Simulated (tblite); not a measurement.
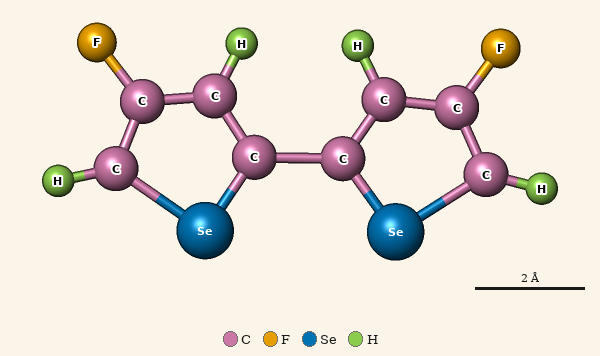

The input geometry (ball-and-stick view, seen at a tilt). Bond lengths as drawn: C–C 1.35 to 1.64 Å, C–F 1.38 to 1.39 Å, C–H 1.06 to 1.12 Å and C–Se 1.67 to 2.01 Å.

# Run report: C₈H₄F₂Se₂, geometry relaxation

C₈H₄F₂Se₂, computed with GFN2-xTB geometry optimisation, gas phase (tblite 0.8.0).

**Input file**
```
{"job": {"xc": "GFN2-xTB", "basis": "xTB", "kind": "relax"}, "charge": 0, "multiplicity": 1}
C      2.876400     0.637000    -0.557700
F      3.619800     1.755400    -0.933500
C      3.504000    -0.505800    -0.156700
Se     1.904500    -1.666200     0.207300
C      0.833800    -0.446100    -0.209300
C      1.522000     0.666600    -0.587400
C     -0.803900    -0.559800    -0.202900
Se    -1.622900    -1.936700     0.262000
C     -3.351700    -0.975600    -0.094300
C     -2.946900     0.258900    -0.504000
F     -3.862300     1.235400    -0.854900
C     -1.616700     0.469000    -0.560400
H      4.552300    -0.668300    -0.078400
H      0.971100     1.583200    -0.906600
H     -4.403900    -1.281900     0.000200
H     -1.183000     1.444000    -0.873600
```

The first line tells a small driver script what to run in tblite; the rest is the geometry in Å.

Command:
```bash
OMP_NUM_THREADS=1 python <driver script> task.json out
```

**Output**
```
step      E/eV     max force
  0    -948.13994    7.756
  1    -949.95863    1.672
  2    -950.14495    1.107
  3    -950.29230    1.060
  4    -950.36505    0.672
  5    -950.39618    0.633
  6    -950.42878    0.371
  7    -950.44765    0.421
  8    -950.46993    0.402
  9    -950.48894    0.314
 10    -950.50840    0.384
 11    -950.51734    0.185
 12    -950.52063    0.155
 13    -950.52312    0.174
 14    -950.52667    0.212
 15    -950.53039    0.199
 16    -950.53368    0.180
 17    -950.53692    0.183
 18    -950.54125    0.212
 19    -950.54672    0.260
 20    -950.55222    0.242
 21    -950.55658    0.152
 22    -950.56020    0.138
 23    -950.56449    0.207
 24    -950.56912    0.202
 25    -950.57170    0.109
 26    -950.57236    0.054
 27    -950.57250    0.027
 28    -950.57250    0.027
 29    -950.57254    0.023
 30    -950.57259    0.014
 31    -950.57260    0.011
 32    -950.57261    0.009
 33    -950.57262    0.010
 34    -950.57264    0.009
 35    -950.57264    0.004
 36    -950.57264    0.002
```

**Trajectory as extended XYZ (Å, eV, eV/Å), 7 of the 12 frames kept, from step=0 to step=36**
```
16
Properties=species:S:1:pos:R:3:forces:R:3 step=0 energy=-948.13994
C     2.8764    0.6370   -0.5577    2.9950   0.7340  -0.2160
F     3.6198    1.7554   -0.9335   -0.8230  -1.1270   0.3890
C     3.5040   -0.5058   -0.1567   -2.5090  -0.5020   0.1210
Se    1.9045   -1.6662    0.2073    5.2410  -4.3670   1.5670
C     0.8338   -0.4461   -0.2093   -6.0310   3.3350  -1.2740
C     1.5220    0.6666   -0.5874   -3.2720   2.8670  -0.9940
C    -0.8039   -0.5598   -0.2029    6.2380   4.4010  -1.3680
Se   -1.6229   -1.9367    0.2620   -4.9020  -4.6470   1.5110
C    -3.3517   -0.9756   -0.0943    0.8350  -0.7480   0.3000
C    -2.9469    0.2589   -0.5040   -3.0200  -0.1200  -0.0510
F    -3.8623    1.2354   -0.8549    0.8900  -0.8910   0.3360
C    -1.6167    0.4690   -0.5604    3.1180   3.1290  -0.9790
H     4.5523   -0.6683   -0.0784    0.0420  -0.4220   0.1310
H     0.9711    1.5832   -0.9066    0.6680  -0.7160   0.2500
H    -4.4039   -1.2819    0.0002    1.0510  -0.1800   0.0670
H    -1.1830    1.4440   -0.8736   -0.5200  -0.7460   0.2090
16
Properties=species:S:1:pos:R:3:forces:R:3 step=6 energy=-950.42878
C     2.8477    0.6475   -0.5618   -0.2950   0.0910  -0.0320
F     3.6019    1.6971   -0.9118    0.0710   0.1350  -0.0380
C     3.3963   -0.5227   -0.1529   -0.2530  -0.1440   0.0450
Se    2.0475   -1.7344    0.2375   -0.3690  -0.0020   0.0070
C     0.7637   -0.4082   -0.2306   -0.2540   0.2030  -0.0630
C     1.4380    0.7343   -0.6102    0.0600  -0.1880   0.0540
C    -0.6961   -0.5036   -0.2153    0.2080   0.1560  -0.0560
Se   -1.7760   -1.9914    0.2760    0.3710  -0.0140   0.0060
C    -3.2868   -0.9822   -0.0884    0.2980  -0.1130   0.0390
C    -2.9129    0.2536   -0.5049    0.2600   0.0080   0.0150
F    -3.8240    1.1761   -0.8325   -0.0640   0.2270  -0.0760
C    -1.5290    0.5347   -0.5785   -0.1060  -0.2280   0.0750
H     4.4490   -0.7180   -0.0660   -0.0700  -0.1330   0.0340
H     0.9745    1.6492   -0.9290   -0.0800  -0.0060   0.0020
H    -4.3004   -1.3263    0.0155    0.1230  -0.0890   0.0280
H    -1.2011    1.5033   -0.8973    0.1010   0.0950  -0.0410
16
Properties=species:S:1:pos:R:3:forces:R:3 step=13 energy=-950.52312
C     2.8166    0.6474   -0.5618   -0.0610   0.0410  -0.0140
F     3.5933    1.6848   -0.9048    0.1240  -0.0230   0.0080
C     3.3144   -0.5467   -0.1459    0.0410  -0.0160   0.0050
Se    1.9478   -1.7318    0.2406   -0.0310   0.0310  -0.0130
C     0.7446   -0.3721   -0.2420   -0.0370   0.0510  -0.0150
C     1.4186    0.7619   -0.6212    0.0050  -0.0270   0.0160
C    -0.6846   -0.4714   -0.2263    0.0590   0.0300  -0.0100
Se   -1.6793   -1.9859    0.2735    0.0300   0.0490  -0.0150
C    -3.2037   -0.9997   -0.0814   -0.0400   0.0110  -0.0040
C    -2.8825    0.2525   -0.5015    0.0500   0.0270  -0.0140
F    -3.7949    1.1768   -0.8303   -0.1680  -0.0410   0.0170
C    -1.5158    0.5588   -0.5860   -0.0010  -0.0270   0.0050
H     4.3550   -0.7826   -0.0500    0.0740  -0.1040   0.0370
H     0.9410    1.6693   -0.9369    0.0270   0.0490  -0.0210
H    -4.2002   -1.3760    0.0321   -0.0600  -0.1190   0.0390
H    -1.1778    1.5238   -0.9085   -0.0120   0.0680  -0.0230
16
Properties=species:S:1:pos:R:3:forces:R:3 step=19 energy=-950.54672
C     2.8363    0.6474   -0.5599    0.2170  -0.1360   0.0420
F     3.6616    1.6550   -0.8944   -0.0940  -0.0880   0.0300
C     3.3066   -0.5633   -0.1405   -0.0120   0.0240  -0.0040
Se    1.9055   -1.7119    0.2338    0.0260  -0.0420   0.0180
C     0.7395   -0.3278   -0.2545    0.0520  -0.0110  -0.0030
C     1.4395    0.7899   -0.6278    0.0380   0.1460  -0.0550
C    -0.6860   -0.4264   -0.2420   -0.1090   0.0230  -0.0080
Se   -1.6405   -1.9588    0.2652    0.0230  -0.0460   0.0130
C    -3.1912   -1.0151   -0.0770   -0.0290   0.0660  -0.0230
C    -2.9050    0.2497   -0.5022   -0.1290  -0.0620   0.0240
F    -3.8714    1.1351   -0.8130    0.1710  -0.1390   0.0430
C    -1.5412    0.5862   -0.5983   -0.0280   0.1510  -0.0420
H     4.3364   -0.8586   -0.0260   -0.1080   0.0920  -0.0320
H     0.9649    1.6995   -0.9491    0.1180   0.0360  -0.0040
H    -4.1678   -1.4478    0.0563    0.0640   0.0850  -0.0270
H    -1.1946    1.5558   -0.9209   -0.1990  -0.0990   0.0280
16
Properties=species:S:1:pos:R:3:forces:R:3 step=22 energy=-950.56020
C     2.8632    0.6406   -0.5565   -0.1230  -0.0530   0.0010
F     3.7079    1.6304   -0.8858   -0.0590  -0.0410   0.0170
C     3.2973   -0.5771   -0.1356    0.0230  -0.0870   0.0340
Se    1.8822   -1.7041    0.2315   -0.0910   0.0070  -0.0010
C     0.7383   -0.2974   -0.2645   -0.0110   0.0700  -0.0330
C     1.4654    0.8076   -0.6335   -0.0150   0.0030  -0.0010
C    -0.6948   -0.3934   -0.2531    0.0900   0.0260  -0.0090
Se   -1.6158   -1.9480    0.2617    0.0540   0.0520  -0.0200
C    -3.1796   -1.0269   -0.0737   -0.0310  -0.0730   0.0290
C    -2.9289    0.2405   -0.4992    0.1300  -0.0280   0.0130
F    -3.9137    1.1004   -0.8004    0.0480  -0.0080  -0.0040
C    -1.5707    0.6043   -0.6052    0.0420  -0.0770   0.0380
H     4.3138   -0.8911   -0.0160    0.1360   0.0160  -0.0010
H     1.0146    1.7254   -0.9573    0.0330   0.1060  -0.0300
H    -4.1418   -1.4766    0.0664   -0.1180   0.0040  -0.0030
H    -1.2451    1.5743   -0.9290   -0.1070   0.0820  -0.0300
16
Properties=species:S:1:pos:R:3:forces:R:3 step=29 energy=-950.57254
C     2.8759    0.6220   -0.5515   -0.0020   0.0050  -0.0010
F     3.7411    1.5958   -0.8734    0.0090  -0.0040   0.0000
C     3.2905   -0.6024   -0.1264    0.0040   0.0050  -0.0050
Se    1.8426   -1.6935    0.2285    0.0090   0.0070  -0.0040
C     0.7370   -0.2593   -0.2787   -0.0070   0.0000   0.0000
C     1.4854    0.8312   -0.6419   -0.0010  -0.0060   0.0000
C    -0.6922   -0.3579   -0.2651   -0.0140   0.0040  -0.0020
Se   -1.5802   -1.9314    0.2556    0.0000  -0.0100   0.0030
C    -3.1705   -1.0495   -0.0657   -0.0070  -0.0110   0.0080
C    -2.9380    0.2214   -0.4920    0.0000   0.0000   0.0010
F    -3.9396    1.0638   -0.7887    0.0190   0.0100  -0.0070
C    -1.5912    0.6195   -0.6092   -0.0070  -0.0010  -0.0020
H     4.3093   -0.9195   -0.0065   -0.0030  -0.0050   0.0060
H     1.0720    1.7678   -0.9695    0.0000   0.0020   0.0010
H    -4.1333   -1.5031    0.0755   -0.0010  -0.0090   0.0030
H    -1.3165    1.6041   -0.9412    0.0010   0.0120   0.0010
16
Properties=species:S:1:pos:R:3:forces:R:3 step=36 energy=-950.57264
C     2.8762    0.6227   -0.5520    0.0010  -0.0010   0.0000
F     3.7426    1.5955   -0.8736   -0.0010   0.0000   0.0000
C     3.2908   -0.6018   -0.1272   -0.0010   0.0000   0.0010
Se    1.8431   -1.6929    0.2276    0.0010  -0.0010  -0.0010
C     0.7367   -0.2591   -0.2791    0.0000   0.0000  -0.0010
C     1.4854    0.8313   -0.6422    0.0010   0.0000  -0.0010
C    -0.6926   -0.3582   -0.2654   -0.0010   0.0010   0.0000
Se   -1.5808   -1.9319    0.2557    0.0000  -0.0020   0.0010
C    -3.1718   -1.0498   -0.0645    0.0010   0.0000  -0.0010
C    -2.9382    0.2208   -0.4919   -0.0010   0.0000   0.0000
F    -3.9365    1.0662   -0.7908    0.0000   0.0000  -0.0020
C    -1.5916    0.6191   -0.6092   -0.0010   0.0010   0.0010
H     4.3090   -0.9202   -0.0050   -0.0010   0.0010   0.0010
H     1.0717    1.7681   -0.9692    0.0010   0.0010   0.0000
H    -4.1338   -1.5055    0.0765    0.0010   0.0020   0.0010
H    -1.3177    1.6046   -0.9400    0.0000   0.0000   0.0010
```

**Summary**

```json
{"quantity": "outcome", "value": "converged"}
{"quantity": "total energy", "value": "−950.5726 eV"}
{"quantity": "hardware", "value": "1 CPU thread, shared host"}
{"quantity": "wall time", "value": "0.77 s"}
{"quantity": "peak memory", "value": "0.2 GiB"}
```

Hardware: one thread of Intel Xeon Platinum 8259CL. The machine was shared with other jobs.
